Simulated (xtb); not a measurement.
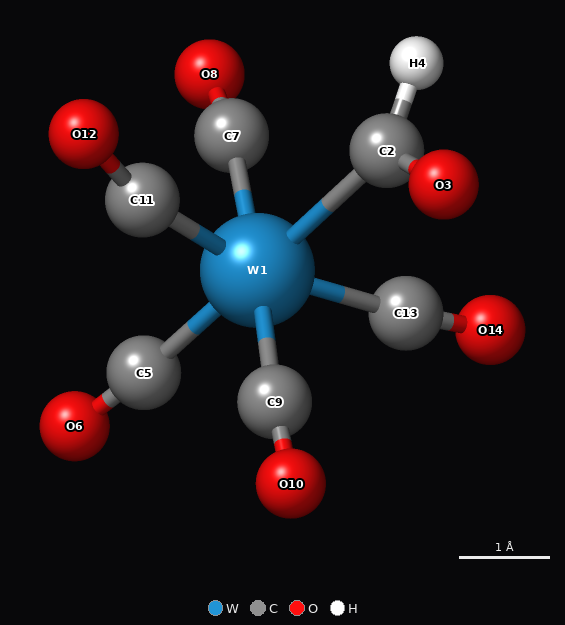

The starting structure (ball-and-stick view, seen at a tilt; atoms are numbered from 1 in the order of the input). Sticks mark near contacts.

# Geometry relaxation of C$_{6}$HO$_{6}$W (charge −1) (part 1 of 4)

- system: C$_{6}$HO$_{6}$W, charge −1
- method: GFN-FF (xtb 6.7.1)

Input (struc.tmol)
```
$coord
     -0.060735797645     -0.027438823330     -0.571868919834  w
     -0.040099988365      0.060792489429      3.724499013547  c
     -1.953995710124     -0.081220428836      5.002539688893  o
      1.579792142926     -0.026437268484      4.927026232953  h
     -0.022053103874     -0.096678388536     -4.321954825109  c
      0.001851931602      0.040988159643     -6.396382781156  o
      3.679806990700      0.103311327233     -0.469426866618  c
      5.831071210974     -0.023678268342     -0.878533675339  o
     -3.840358122248      0.094146155529     -0.665504849309  c
     -5.962520560203     -0.116388232016     -0.829325207053  o
     -0.166976200372      3.581692410309     -0.171058008801  c
     -0.014947733646      5.870812151375      0.589348886487  o
      0.079784236982     -3.712896095142      0.034770960693  c
      0.357611771824     -5.811720415458      0.412980747276  o
$end
```

File xtb.inp
```
$chrg -1
$spin 0
$end
```

Command:
```bash
xtb struc.tmol --input xtb.inp --gff -o vtight > run.log 2> xtb.err
```

What the program printed
```
* xtb version 6.7.1
   ID    Z sym.   atoms
    1   74 w      1
    2    6 c      2, 5, 7, 9, 11, 13
    3    8 o      3, 6, 8, 10, 12, 14
    4    1 h      4

           -------------------------------------------------
          |                Calculation Setup                |
           -------------------------------------------------

          program call               : xtb struc.tmol --input xtb.inp --gff -o vtight
          coordinate file            : struc.tmol
          omp threads                :                     1

          ==================== Thresholds ====================
          CN  :   150.00000
          rep :   500.00000
          disp:  2500.00000
          HB1 :   250.00000
          HB2 :   450.00000

          Pauling EN used:
          Z : 1  EN :  2.20
          Z : 6  EN :  2.55
          Z : 8  EN :  3.44
          Z :74  EN :  1.70
          electric field strengths (au): 0.000

           -------------------------------------------------
          |           Force Field Initialization            |
           -------------------------------------------------

          distances ...
          ----------------------------------------
          generating topology and atomic info file ...
          pair mat ...
          computing topology distances matrix with Floyd-Warshall algo ...
          making topology EEQ charges ...
          #fragments for EEQ constrain: 1
          ----------------------------------------
          generating topology and atomic info file ...
          pair mat ...
          computing topology distances matrix with Floyd-Warshall algo ...
          making topology EEQ charges ...
          #fragments for EEQ constrain: 1
          rings ...
          # BATM   110
          # H in HB   1

  atom   neighbors  erfCN metchar sp-hybrid imet pi  qest     coordinates
    1  w       6    4.22   0.02         0    2    0   0.403   -0.060736   -0.027439   -0.571869
    2  c       3    2.73   0.00         2    0    1   0.090   -0.040100    0.060792    3.724499
    3  o       1    0.98   0.00         2    0    1  -0.362   -1.953996   -0.081220    5.002540
    4  h       1    0.98   0.00         0    0    0   0.086    1.579792   -0.026437    4.927026
    5  c       2    1.92   0.00         1    0    1   0.114   -0.022053   -0.096678   -4.321955
    6  o       1    0.98   0.00         1    0    1  -0.357    0.001852    0.040988   -6.396383
    7  c       2    1.92   0.00         1    0    1   0.114    3.679807    0.103311   -0.469427
    8  o       1    0.98   0.00         1    0    1  -0.357    5.831071   -0.023678   -0.878534
    9  c       2    1.92   0.00         1    0    1   0.114   -3.840358    0.094146   -0.665505
   10  o       1    0.98   0.00         1    0    1  -0.357   -5.962521   -0.116388   -0.829325
   11  c       2    1.92   0.00         1    0    1   0.114   -0.166976    3.581692   -0.171058
   12  o       1    0.98   0.00         1    0    1  -0.357   -0.014948    5.870812    0.589349
   13  c       2    1.92   0.00         1    0    1   0.114    0.079784   -3.712896    0.034771
   14  o       1    0.98   0.00         1    0    1  -0.357    0.357612   -5.811720    0.412981

          #atoms :   14
          #bonds :   13
          #angl  :   23
          #tors  :   1
          #nmol  :   1
          #optfrag :   1
           -------------------------------------------------
          |                   G F N - F F                   |
          |          A general generic force-field          |
          |                  Version 1.0.3                  |
           -------------------------------------------------
          Number of HB bonds (bound hydrogen)     96
          Number of HB bonds (unbound hydrogen)   30
          Number of XB bonds                      0

 E+G (total)                   0 d,  0 h,  0 min,  0.000 sec
 distance/D3 list               ...        0 min,  0.000 sec (  0.909%)
 non bonded repulsion           ...        0 min,  0.000 sec ( 13.438%)
 dCN                            ...        0 min,  0.000 sec (  4.083%)
 EEQ energy and q               ...        0 min,  0.000 sec ( 16.399%)
 D3                             ...        0 min,  0.000 sec ( 12.946%)
 EEQ gradient                   ...        0 min,  0.000 sec (  2.622%)
 bonds                          ...        0 min,  0.000 sec (  8.120%)
 bend and torsion               ...        0 min,  0.000 sec (  8.622%)
 bonded ATM                     ...        0 min,  0.000 sec (  8.655%)
 HB/XB (incl list setup)        ...        0 min,  0.000 sec ( 16.713%)

         :::::::::::::::::::::::::::::::::::::::::::::::::::::
         ::                     SUMMARY                     ::
         :::::::::::::::::::::::::::::::::::::::::::::::::::::
         :: total energy              -4.047641681048 Eh    ::
         :: gradient norm              0.350203773004 Eh/a0 ::
         ::.................................................::
         :: bond energy               -2.662389149586 Eh    ::
         :: angle energy               0.017104853845 Eh    ::
         :: torsion energy             0.000211637157 Eh    ::
         :: repulsion energy           0.228186572315 Eh    ::
         :: electrostat energy        -1.621680915842 Eh    ::
         :: dispersion energy         -0.012607959795 Eh    ::
         :: HB energy                 -0.000012364934 Eh    ::
         :: XB energy                  0.000000000000 Eh    ::
         :: bonded atm energy          0.003545645792 Eh    ::
         :: external energy            0.000000000000 Eh    ::
         :: add. restraining           0.000000000000 Eh    ::
         :: total charge              -1.000000000000 e     ::
         :::::::::::::::::::::::::::::::::::::::::::::::::::::

      -----------------------------------------------------------
     |                   =====================                   |
     |                        A N C O P T                        |
     |                   =====================                   |
     |               Approximate Normal Coordinate               |
     |                Rational Function Optimizer                |
      -----------------------------------------------------------
      -----------------------------------------------------------
     |                   =====================                   |
     |                        A N C O P T                        |
     |                   =====================                   |
     |               Approximate Normal Coordinate               |
     |                Rational Function Optimizer                |
      -----------------------------------------------------------

          ...................................................
          :                      SETUP                      :
          :.................................................:
          :   optimization level         verytight          :
          :   max. optcycles                   280          :
          :   ANC micro-cycles                  20          :
          :   degrees of freedom                36          :
          :.................................................:
          :   RF solver                   davidson          :
          :   write xtbopt.log                true          :
          :   linear?                        false          :
          :   energy convergence         0.1000000E-06 Eh   :
          :   grad. convergence          0.2000000E-03 Eh/α :
          :   maxmium RF displ.          1.0000000          :
          :   Hlow (freq-cutoff)         0.1000000E-01      :
          :   Hmax (freq-cutoff)         5.0000000          :
          :   S6 in model hess.         20.0000000          :
          ...................................................

generating ANC from exact Hessian ...
Using GFN-FF Lindh-Hessian
 Shifting diagonal of input Hessian by    9.8149157554627380E-003
 Lowest  eigenvalues of input Hessian
    0.000000    0.000000    0.000000    0.000000    0.000000    0.000000
    0.010000    0.010210    0.010352    0.010408    0.010601    0.010733
    0.010796    0.011551    0.013839    0.014620    0.016535    0.018142
 Highest eigenvalues
    1.951004    2.224650    2.483858    2.617594    2.637726    2.828884

........................................................................
.............................. CYCLE    1 ..............................
........................................................................
     iter. time                 ...        0 min,  0.000 sec
 * total energy  :    -4.0476417 Eh     change        0.0000000E+00 Eh
   gradient norm :     0.3502037 Eh/α   predicted     0.0000000E+00 (   0.00%)
   displ. norm   :     0.2776449 α      lambda       -0.6774954E-01
   maximum displ.:     0.1436069 α      in ANC's #31, #15, #18, ...

........................................................................
.............................. CYCLE    2 ..............................
........................................................................
     iter. time                 ...        0 min,  0.001 sec
 * total energy  :    -4.0908178 Eh     change       -0.4317610E-01 Eh
   gradient norm :     0.0844426 Eh/α   predicted    -0.3648606E-01 ( -15.49%)
   displ. norm   :     0.5396282 α      lambda       -0.1512085E-01
   maximum displ.:     0.2310154 α      in ANC's #2, #3, #7, ...

........................................................................
.............................. CYCLE    3 ..............................
........................................................................
     iter. time                 ...        0 min,  0.000 sec
 * total energy  :    -4.0915497 Eh     change       -0.7319676E-03 Eh
   gradient norm :     0.0897228 Eh/α   predicted    -0.9762010E-02 (1233.67%)
   displ. norm   :     0.4279283 α      lambda       -0.1749824E-01
   maximum displ.:     0.2157022 α      in ANC's #15, #14, #18, ...

........................................................................
.............................. CYCLE    4 ..............................
........................................................................
     iter. time                 ...        0 min,  0.000 sec
 * total energy  :    -4.0978692 Eh     change       -0.6319495E-02 Eh
   gradient norm :     0.0776331 Eh/α   predicted    -0.1035130E-01 (  63.80%)
   displ. norm   :     0.4772858 α      lambda       -0.9782884E-02
   maximum displ.:     0.2168540 α      in ANC's #3, #11, #9, ...

........................................................................
.............................. CYCLE    5 ..............................
........................................................................
     iter. time                 ...        0 min,  0.000 sec
 * total energy  :    -4.0972900 Eh     change        0.5792516E-03 Eh
   gradient norm :     0.0889548 Eh/α   predicted    -0.6005707E-02 (*******%)
   displ. norm   :     0.3353290 α      lambda       -0.1105725E-01
   maximum displ.:     0.1670276 α      in ANC's #2, #6, #13, ...

........................................................................
.............................. CYCLE    6 ..............................
........................................................................
     iter. time                 ...        0 min,  0.000 sec
 * total energy  :    -4.1010036 Eh     change       -0.3713562E-02 Eh
   gradient norm :     0.0574785 Eh/α   predicted    -0.6150291E-02 (  65.62%)
   displ. norm   :     0.3728410 α      lambda       -0.8267254E-02
   maximum displ.:     0.1832166 α      in ANC's #3, #10, #6, ...

........................................................................
.............................. CYCLE    7 ..............................
........................................................................
     iter. time                 ...        0 min,  0.000 sec
 * total energy  :    -4.0936753 Eh     change        0.7328206E-02 Eh
   gradient norm :     0.2061153 Eh/α   predicted    -0.4708250E-02 (-164.25%)
   displ. norm   :     0.1933438 α      lambda       -0.1614580E-01
   maximum displ.:     0.0779378 α      in ANC's #9, #11, #4, ...

........................................................................
.............................. CYCLE    8 ..............................
........................................................................
     iter. time                 ...        0 min,  0.000 sec
 * total energy  :    -4.1023116 Eh     change       -0.8636237E-02 Eh
   gradient norm :     0.0200427 Eh/α   predicted    -0.8374672E-02 (  -3.03%)
   displ. norm   :     0.3871323 α      lambda       -0.2813746E-02
   maximum displ.:     0.2177194 α      in ANC's #9, #8, #10, ...

........................................................................
.............................. CYCLE    9 ..............................
........................................................................
     iter. time                 ...        0 min,  0.000 sec
 * total energy  :    -4.0990533 Eh     change        0.3258241E-02 Eh
   gradient norm :     0.0544073 Eh/α   predicted    -0.1617719E-02 (-149.65%)
   displ. norm   :     0.2704779 α      lambda       -0.8154401E-02
   maximum displ.:     0.1239150 α      in ANC's #10, #6, #9, ...

........................................................................
.............................. CYCLE   10 ..............................
........................................................................
     iter. time                 ...        0 min,  0.000 sec
 * total energy  :    -4.1029919 Eh     change       -0.3938555E-02 Eh
   gradient norm :     0.0139518 Eh/α   predicted    -0.4375482E-02 (  11.09%)
   displ. norm   :     0.2942640 α      lambda       -0.1419941E-02
   maximum displ.:     0.1514650 α      in ANC's #9, #3, #7, ...
```

The xtb run behind this (14 atoms in its input) needed 0.12 s (wall time) on one thread of AMD EPYC (Zen 3). The host was shared with other jobs.
